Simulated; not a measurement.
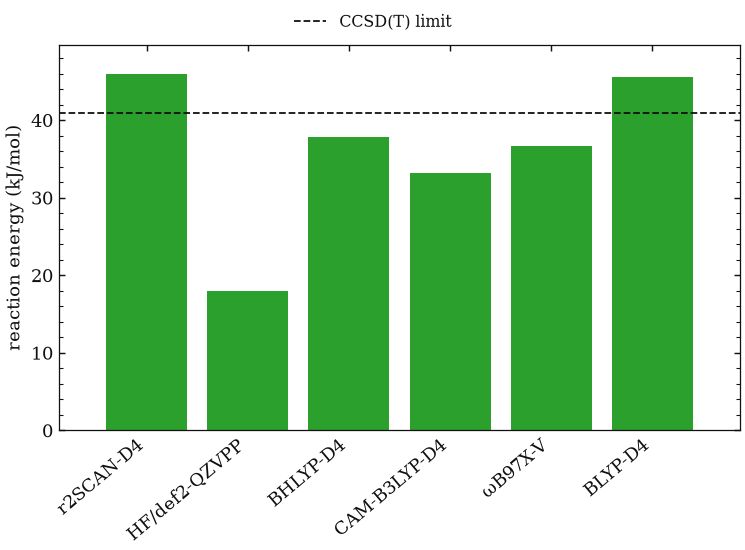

Electronic reaction energy of GeH₂SeF₂ ([F][GeH]([F])[SeH]) + H₂ ([H][H]) → GeH₂F₂ ([F][GeH2][F]) + H₂Se ([SeH2]) (SMILES in brackets) at several levels (functionals in def2-TZVPP unless a basis is named), isolated molecules at PBE0-D4 triple-zeta geometries, minima by their frequencies, no zero-point or thermal terms. The line is frozen-core CCSD(T) at the basis limit (MP2 extrapolated from triple and quadruple zeta, plus CCSD(T) less MP2 in a smaller set).

Question: Which level comes closest to the line (CCSD(T) limit), and which misses most?

Answer: Closest BHLYP-D4 (37.8 kJ/mol), against 40.9 kJ/mol; farthest HF/def2-QZVPP (17.9 kJ/mol).

Question: Give the values.

Answer:
```csv
level,kJ/mol,less CCSD(T) limit
r2SCAN-D4,46.0,5.0
HF/def2-QZVPP,17.9,−23.0
BHLYP-D4,37.8,−3.1
CAM-B3LYP-D4,33.2,−7.7
ωB97X-V,36.6,−4.3
BLYP-D4,45.5,4.6
CCSD(T) limit,40.9,0.0
```

Note: no scalar relativity up to krypton; outer-core shells are correlated without core-valence functions, which makes the correlated values less sure.
